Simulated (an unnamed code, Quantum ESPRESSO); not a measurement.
# honeycomb BAs, 2 layers, AB stacking in an electric field, part 4 of 6

How does honeycomb BAs, 2 layers, AB stacking respond to a gate-like field without added charge?

Quantum ESPRESSO 7.5; plane-wave DFT, PBEsol, GBRV ultrasoft pseudopotentials; geometry and cross-check by the unnamed code with PAW datasets.

So far. Step 5 (Band structure: no field): Along this path the valence top lies near K and the conduction bottom at K. Step 6 (Ground state: field 0.1 V/Å): The dipole goes from -0.0058 to 0.0265 e Å, 0.3229 e Å per V/Å.

**7. Potential by pp.x**

The input, f1.pot.in:

```
&inputpp
  prefix = 'f1'
  outdir = './out'
  filplot = 'f1.pot.dat'
  plot_num = 11
/
```

The run is started by

```sh
$ OMP_NUM_THREADS=1 mpirun -n 4 pp.x -in f1.pot.in > f1.pot.out
```

Read from the output:

| Quantity | Value |
| --- | --- |
| slope of the potential above | 0.09999 eV/Å |
| upper vacuum line continued to the top atoms, over the valence top | 4.920 eV |
| slope of the potential below | 0.09999 eV/Å |
| lower vacuum line continued to the bottom atoms, over the valence top | 5.039 eV |

The slope in the vacuum is 0.100 eV/Å for an applied 0.10 V/Å, as it should be.

**8. SCF with pw.x: field 0.2 V/Å**

The input, f2.in:

```
&control
  prefix = 'f2'
  outdir = './out'
  pseudo_dir = './pseudo'
  calculation = 'scf'
  tprnfor = .true.
  tefield = .true.
  dipfield = .true.
/
&system
  ibrav = 0
  nat = 4
  ntyp = 2
  ecutwfc = 40
  ecutrho = 200
  occupations = 'smearing'
  smearing = 'fd'
  degauss = 0.004
  edir = 3
  emaxpos = 0.97
  eopreg = 0.04
  eamp = 0.00388938
/
&electrons
  conv_thr = 1e-09
  mixing_beta = 0.4
  electron_maxstep = 120
  mixing_mode = 'plain'
  startingpot = 'file'
/
ATOMIC_SPECIES
  As  74.9216  as_pbesol_v1.uspp.F.UPF
  B   10.8100  b_pbesol_v1.4.uspp.F.UPF
CELL_PARAMETERS angstrom
  3.37058436922509 -0.00000000000000 0.00000000000000
  -1.68529218461255 2.91901168934768 0.00000000000000
  0.00000000000000 0.00000000000000 20.30000000000000
ATOMIC_POSITIONS crystal
  As  0.666666666667 0.333333333333 0.411854300356
  B   0.333333333333 0.666666666667 0.409337096302
  As  0.000000000000 -0.000000000000 0.590598104831
  B   0.666666666667 0.333333333333 0.588210498510
K_POINTS automatic
  12 12 1 0 0 0
```

The run is started by

```sh
$ cp -r out/f0.save out/f2.save
$ OMP_NUM_THREADS=1 mpirun -n 4 pw.x -nk 4 -in f2.in > f2.out
```

What it wrote:

```text
[banner, memory and clock lines left out]
Program PWSCF v.7.5 starts
[...]
number of electrons       =        16.00
     number of Kohn-Sham states=           12
     kinetic-energy cutoff     =      40.0000  Ry
     charge density cutoff     =     200.0000  Ry
[...]
number of k points=    74  Fermi-Dirac smearing, width (Ry)=  0.0040
[...]
Dense  grid:    64499 G-vectors     FFT dimensions: (  30,  30, 180)
[...]
The initial density is read from file :
[...]
negative rho (up, down):  2.177E-04 0.000E+00
[...]
Starting wfcs are   16 randomized atomic wfcs
[...]
negative rho (up, down):  2.168E-04 0.000E+00
[...]
estimated scf accuracy    <       0.01874954 Ry
[...]
negative rho (up, down):  2.170E-04 0.000E+00
[...]
estimated scf accuracy    <       0.05201126 Ry
[...]
negative rho (up, down):  2.171E-04 0.000E+00
[...]
estimated scf accuracy    <       0.00016986 Ry
[...]
negative rho (up, down):  2.172E-04 0.000E+00
[...]
estimated scf accuracy    <       0.00003230 Ry
[...]
negative rho (up, down):  2.174E-04 0.000E+00
[...]
estimated scf accuracy    <       0.00000461 Ry
[...]
negative rho (up, down):  2.174E-04 0.000E+00
[...]
estimated scf accuracy    <       0.00000028 Ry
[...]
negative rho (up, down):  2.174E-04 0.000E+00
[...]
estimated scf accuracy    <       0.00000020 Ry
[...]
negative rho (up, down):  2.174E-04 0.000E+00
[...]
estimated scf accuracy    <       0.00000003 Ry
[...]
negative rho (up, down):  2.174E-04 0.000E+00
[...]
estimated scf accuracy    <       0.00000003 Ry
[...]
negative rho (up, down):  2.174E-04 0.000E+00
[...]
estimated scf accuracy    <          4.8E-09 Ry
[...]
negative rho (up, down):  2.174E-04 0.000E+00
[...]
Computed dipole along edir(3) :
        Dipole                0.1111 Ry au,          0.2823 Debye
        Dipole field          0.0010 Ry au,
        E field amplitude [Ha a.u.]:  3.8894E-03
        Potential amp.        0.2102 Ry
        Total length         36.8270 bohr
[...]
the Fermi energy is    -1.0505 ev
!    total energy              =     -92.54787767 Ry
     estimated scf accuracy    <          3.5E-10 Ry
     smearing contrib. (-TS)   =      -0.00001112 Ry
     internal energy E=F+TS    =     -92.54786654 Ry
[...]
one-electron contribution =    -263.64611474 Ry
     hartree contribution      =     135.19232664 Ry
     xc contribution           =     -68.33262253 Ry
     ewald contribution        =     104.23929300 Ry
     electric field correction =      -0.00074891 Ry
     convergence has been achieved in  11 iterations
     negative rho (up, down):  2.174E-04 0.000E+00
[...]
Total force =     0.001457     Total SCF correction =     0.000052
[...]
```

Numbers from this step:

- free energy: -1259.1780 eV
- energy at zero smearing: -1259.1779 eV
- Fermi energy: -1.050 eV
- dipole along the normal: 0.05877 e·Å
- valence top, on the run's zero: -1.318 eV
- conduction bottom, on the run's zero: -0.7892 eV
- gap by band count: 0.5288 eV

The dipole goes from -0.0058 to 0.0588 e Å, 0.3228 e Å per V/Å.

**9. Electrostatic potential**

The input, f2.pot.in:

```
&inputpp
  prefix = 'f2'
  outdir = './out'
  filplot = 'f2.pot.dat'
  plot_num = 11
/
```

The run is started by

```sh
$ OMP_NUM_THREADS=1 mpirun -n 4 pp.x -in f2.pot.in > f2.pot.out
```

Numbers from this step:

```
slope of the potential above                                          : 0.2000 eV/Å
upper vacuum line continued to the top atoms, over the valence top    : 4.779 eV
slope of the potential below                                          : 0.2000 eV/Å
lower vacuum line continued to the bottom atoms, over the valence top : 5.124 eV
```

The slope in the vacuum is 0.200 eV/Å for an applied 0.20 V/Å, as it should be.

**10. Band structure: field 0.2 V/Å**

The input, f2.bands.in:

```
&control
  prefix = 'f2.bands'
  outdir = './out'
  pseudo_dir = './pseudo'
  calculation = 'bands'
  tefield = .true.
  dipfield = .true.
/
&system
  ibrav = 0
  nat = 4
  ntyp = 2
  ecutwfc = 40
  ecutrho = 200
  occupations = 'smearing'
  smearing = 'fd'
  degauss = 0.004
  edir = 3
  emaxpos = 0.97
  eopreg = 0.04
  eamp = 0.00388938
  nbnd = 14
/
&electrons
  conv_thr = 1e-07
  mixing_beta = 0.4
  electron_maxstep = 120
  mixing_mode = 'local-TF'
/
ATOMIC_SPECIES
  As  74.9216  as_pbesol_v1.uspp.F.UPF
  B   10.8100  b_pbesol_v1.4.uspp.F.UPF
CELL_PARAMETERS angstrom
  3.37058436922509 -0.00000000000000 0.00000000000000
  -1.68529218461255 2.91901168934768 0.00000000000000
  0.00000000000000 0.00000000000000 20.30000000000000
ATOMIC_POSITIONS crystal
  As  0.666666666667 0.333333333333 0.411854300356
  B   0.333333333333 0.666666666667 0.409337096302
  As  0.000000000000 -0.000000000000 0.590598104831
  B   0.666666666667 0.333333333333 0.588210498510
K_POINTS crystal_b
4
  0.0000000000 0.0000000000 0.0000000000 14
  0.5000000000 0.0000000000 0.0000000000 14
  0.3333333333 0.3333333333 0.0000000000 14
  0.0000000000 0.0000000000 0.0000000000 1
```

The run is started by

```sh
$ cp -r out/f2.save out/f2.bands.save
$ cp out/f2.xml out/f2.bands.xml
$ OMP_NUM_THREADS=1 mpirun -n 4 pw.x -nk 4 -in f2.bands.in > f2.bands.out
```

What it wrote:

```text
[banner, memory and clock lines left out]
Program PWSCF v.7.5 starts
[citation notice left out]

[...]
bravais-lattice index     =            0
     lattice parameter (alat)  =       6.3695  a.u.
     unit-cell volume          =    1347.8255 (a.u.)^3
     number of atoms/cell      =            4
     number of atomic types    =            2
     number of electrons       =        16.00
     number of Kohn-Sham states=           14
     kinetic-energy cutoff     =      40.0000  Ry
     charge density cutoff     =     200.0000  Ry
     Exchange-correlation= SLA  PW   PSX  PSC
                           (   1   4  10   8   0   0   0)

[...]
PseudoPot. # 1 for As read from file:
     ./pseudo/as_pbesol_v1.uspp.F.UPF
     Pseudo is Ultrasoft + core correction, Zval =  5.0
     Generated by new atomic code, or converted to UPF format
     Using radial grid of  875 points,  6 beta functions with:
                l(1) =   0
                l(2) =   0
                l(3) =   1
                l(4) =   1
                l(5) =   2
                l(6) =   2
     Q(r) pseudized with  8 coefficients,  rinner =    1.300   1.300   1.300
                                                       1.300   1.300

     PseudoPot. # 2 for B  read from file:
     ./pseudo/b_pbesol_v1.4.uspp.F.UPF
     Pseudo is Ultrasoft + core correction, Zval =  3.0
     Generated by new atomic code, or converted to UPF format
     Using radial grid of  781 points,  4 beta functions with:
                l(1) =   0
                l(2) =   0
                l(3) =   1
                l(4) =   1
     Q(r) pseudized with  8 coefficients,  rinner =    1.100   1.100   1.100

     atomic species   valence    mass     pseudopotential
     As                5.00    74.92160     As( 1.00)
     B                 3.00    10.81000     B ( 1.00)

     No symmetry found

[...]
number of k points=    43  Fermi-Dirac smearing, width (Ry)=  0.0040
[...]
Dense  grid:    64499 G-vectors     FFT dimensions: (  30,  30, 180)

     Smooth grid:    45989 G-vectors     FFT dimensions: (  25,  25, 160)

     The potential is recalculated from file :
     ./out/f2.bands.save/charge-density

     negative rho (up, down):  2.174E-04 0.000E+00

     Adding external electric field

     Computed dipole along edir(3) :
        Dipole                0.1111 Ry au,          0.2823 Debye
        Dipole field          0.0010 Ry au,

        E field amplitude [Ha a.u.]:  3.8894E-03
        Potential amp.        0.2102 Ry
        Total length         36.8270 bohr

     Starting wfcs are   16 randomized atomic wfcs

     Band Structure Calculation
     Davidson diagonalization with overlap

     ethr =  6.25E-10,  avg # of iterations = 64.2

     End of band structure calculation

          k = 0.0000 0.0000 0.0000 (  5705 PWs)   bands (ev):

   -15.4432 -15.1054  -6.0737  -4.6114  -3.0075  -3.0075  -2.7738  -2.7738
     2.2296   2.4304   2.7058   3.0532   3.3211   3.3211

          k = 0.0357 0.0206 0.0000 (  5765 PWs)   bands (ev):

   -15.4252 -15.0876  -6.0532  -4.5918  -3.1360  -3.0499  -2.9006  -2.8151
     2.2527   2.4774   2.7497   3.0734   3.3579   3.4026

[...]
```

Numbers from this step:

| Quantity | Value |
| --- | --- |
| conduction bottom, on the run's zero | -0.7894 eV |
| gap by band count | 0.5284 eV |

Band numbers count within the set of bands kept for display. The electronic bands at the labelled points (eV, zero at the highest filled level of the SCF mesh; v1 is the highest filled band, c1 the lowest empty one):

```
point     v4     v3     v2     v1    c1    c2    c3    c4
    Γ  -1.69  -1.69  -1.46  -1.46  3.55  3.75  4.02  4.37
    M  -3.79  -3.53  -1.57  -0.89  1.28  1.61  2.27  2.64
    K  -6.26  -6.02  -0.53   0.00  0.53  1.15  5.99  6.44
    Γ  -1.69  -1.69  -1.46  -1.46  3.55  3.75  4.02  4.37
```

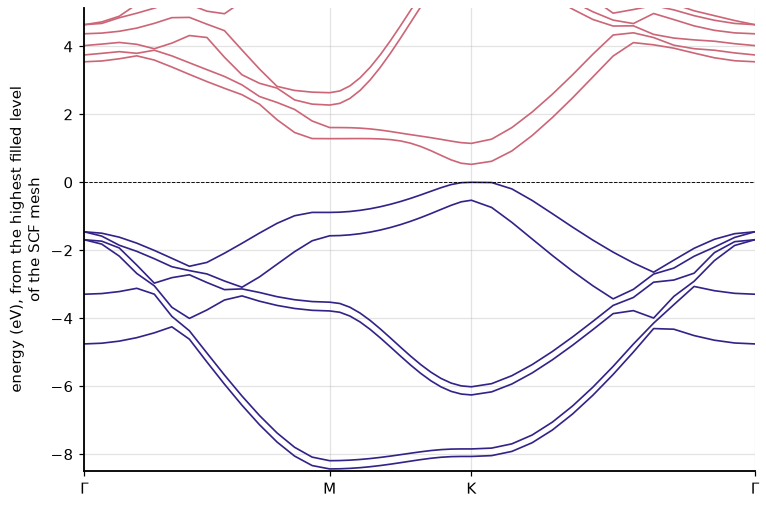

Electronic bands along the path; lines of filled and empty bands in two colours.

Upper empty bands that drop with the field can be states of the vacuum, held by the sawtooth; they depend on the cell's width.

Along this path the valence top lies at K and the conduction bottom at K.

**11. Self-consistent run: field 0.3 V/Å**

f3.in is the input of step 8 with these lines changed:

```diff
@@ -1,3 +1,3 @@
 &control
-  prefix = 'f2'
+  prefix = 'f3'
   outdir = './out'
@@ -21,3 +21,3 @@
   eopreg = 0.04
-  eamp = 0.00388938
+  eamp = 0.00583407
 /
```

The run is started by

```sh
$ cp -r out/f0.save out/f3.save
$ OMP_NUM_THREADS=1 mpirun -n 4 pw.x -nk 4 -in f3.in > f3.out
```

What it wrote:

```text
[banner, memory and clock lines left out]
Program PWSCF v.7.5 starts
[...]
number of electrons       =        16.00
     number of Kohn-Sham states=           12
     kinetic-energy cutoff     =      40.0000  Ry
     charge density cutoff     =     200.0000  Ry
[...]
number of k points=    74  Fermi-Dirac smearing, width (Ry)=  0.0040
[...]
Dense  grid:    64499 G-vectors     FFT dimensions: (  30,  30, 180)
[...]
The initial density is read from file :
[...]
negative rho (up, down):  2.177E-04 0.000E+00
[...]
Starting wfcs are   16 randomized atomic wfcs
[...]
negative rho (up, down):  2.155E-04 0.000E+00
[...]
estimated scf accuracy    <       0.05117752 Ry
[...]
negative rho (up, down):  2.157E-04 0.000E+00
[...]
estimated scf accuracy    <       0.23684665 Ry
[...]
negative rho (up, down):  2.160E-04 0.000E+00
[...]
estimated scf accuracy    <       0.00028990 Ry
[...]
negative rho (up, down):  2.167E-04 0.000E+00
[...]
estimated scf accuracy    <       0.00006752 Ry
[...]
negative rho (up, down):  2.168E-04 0.000E+00
[...]
estimated scf accuracy    <       0.00000416 Ry
[...]
negative rho (up, down):  2.171E-04 0.000E+00
[...]
estimated scf accuracy    <       0.00000117 Ry
[...]
negative rho (up, down):  2.171E-04 0.000E+00
[...]
estimated scf accuracy    <       0.00000056 Ry
[...]
negative rho (up, down):  2.171E-04 0.000E+00
[...]
estimated scf accuracy    <       0.00000004 Ry
[...]
negative rho (up, down):  2.171E-04 0.000E+00
[...]
estimated scf accuracy    <       0.00000002 Ry
[...]
negative rho (up, down):  2.171E-04 0.000E+00
[...]
Computed dipole along edir(3) :
        Dipole                0.1723 Ry au,          0.4379 Debye
        Dipole field          0.0016 Ry au,
        E field amplitude [Ha a.u.]:  5.8341E-03
        Potential amp.        0.3114 Ry
        Total length         36.8270 bohr
[...]
the Fermi energy is    -1.0384 ev
!    total energy              =     -92.54842876 Ry
     estimated scf accuracy    <          3.4E-10 Ry
     smearing contrib. (-TS)   =      -0.00001664 Ry
     internal energy E=F+TS    =     -92.54841212 Ry
[...]
one-electron contribution =    -263.64393489 Ry
     hartree contribution      =     135.19037204 Ry
     xc contribution           =     -68.33240886 Ry
     ewald contribution        =     104.23929300 Ry
     electric field correction =      -0.00173340 Ry
     convergence has been achieved in  10 iterations
     negative rho (up, down):  2.171E-04 0.000E+00
[...]
Total force =     0.001539     Total SCF correction =     0.000033
[...]
```

This step gave:

```
free energy                          : -1259.1855 eV
energy at zero smearing              : -1259.1854 eV
Fermi energy                         : -1.038 eV
dipole along the normal              : 0.09117 e·Å
valence top, on the run's zero       : -1.277 eV
conduction bottom, on the run's zero : -0.8047 eV
gap by band count                    : 0.4720 eV
```

The dipole goes from -0.0058 to 0.0912 e Å, 0.3232 e Å per V/Å.

**12. Potential by pp.x**

The input, f3.pot.in:

```
&inputpp
  prefix = 'f3'
  outdir = './out'
  filplot = 'f3.pot.dat'
  plot_num = 11
/
```

The run is started by

```sh
$ OMP_NUM_THREADS=1 mpirun -n 4 pp.x -in f3.pot.in > f3.pot.out
```

Read from the output:

| Item | Value |
| --- | --- |
| slope of the potential above | 0.3000 eV/Å |
| upper vacuum line continued to the top atoms, over the valence top | 4.639 eV |
| slope of the potential below | 0.3000 eV/Å |
| lower vacuum line continued to the bottom atoms, over the valence top | 5.212 eV |

The slope in the vacuum is 0.300 eV/Å for an applied 0.30 V/Å, as it should be.

Each curve counts from the valence top of its own run.

The potential energy (potential at 0 V/Å) oscillates, so the rows of the table below give means over windows of 2.5 Å about each position, cut where the curve ends. Its maxima inside the range that stand out by 2 % of the span (Å: eV): 8.3: 21.2, 10.2: 4.39, 12.0: 21.2. Its minima: 7.7: -3.80, 9.0: -3.21, 11.3: -3.43, 12.6: -3.03.

The runs together. Potential energy against z; means over each step:

```
z (Å)  potential at 0 V/Å (eV)  potential at 0.1 V/Å (eV)  potential at 0.2 V/Å (eV)  potential at 0.3 V/Å (eV)
  0.0                     4.96                       4.30                       3.65                       3.00
  2.5                     4.96                       4.46                       3.96                       3.47
  5.0                     4.93                       4.68                       4.44                       4.19
  7.5                     6.20                       6.13                       6.05                       5.98
 10.0                     2.10                       2.07                       2.04                       2.01
 12.5                     5.77                       5.77                       5.78                       5.78
 15.0                     5.01                       5.17                       5.33                       5.49
 17.5                     5.06                       5.47                       5.88                       6.29
 20.0                     5.05                       5.50                       5.96                       6.41
```

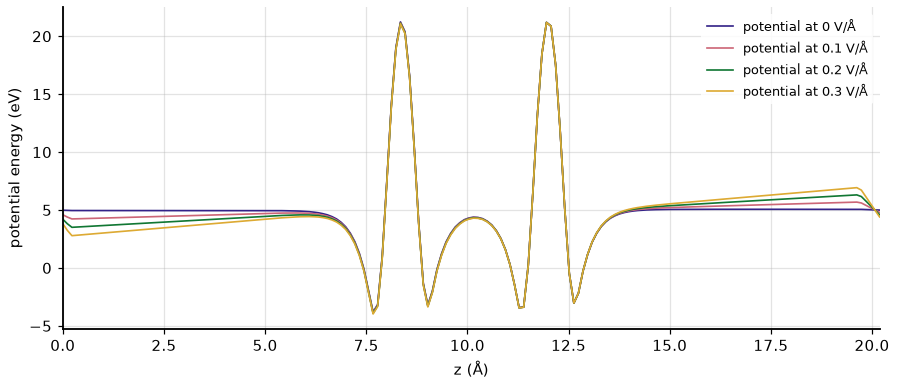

Potential energy against z.

(Part 4 of 6 ends here.)

[Logs are printed without paths, hosts, clocks, repeated set-up lines and the standing remarks that a program may print on its own settings, such as how far it seeks lower states.]

[Hosts, paths, dates, database ids (printed as entryN), source tags and the programs' standing remarks are cut or masked in the printed files.]

[Maps of the electrostatic potential energy from the unnamed code leave out the sawtooth potential of an applied field or a dipole correction, so their vacuum need not be flat; planar profiles and work functions include it.]
